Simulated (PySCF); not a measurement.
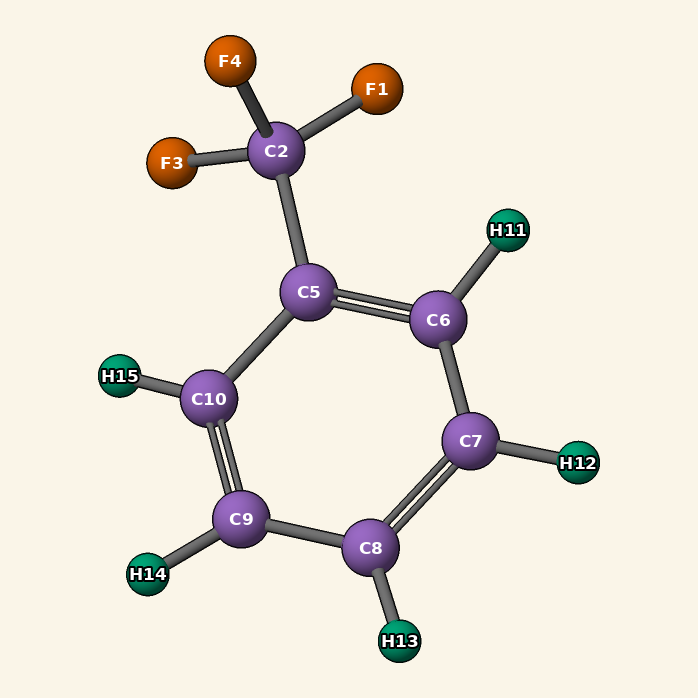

The questions are on isotropic NMR shieldings of the F atoms. Geometry: a frame of a GFN2-xTB molecular-dynamics simulation, not a minimum. Properties computed with GIAO PBE0/pcSseg-1 NMR shielding, non-relativistic, gas phase (PySCF 2.14.0).

Give the isotropic NMR shieldings of the F atoms atom by atom.

```csv
atom,σ (ppm)
F1,276.4
F3,275.5
F4,220.9
```

Timing: the PBE0/pcSseg-1 NMR shielding run behind this (15 atoms in its input) took 82 s of wall time on one thread (processor not recorded).
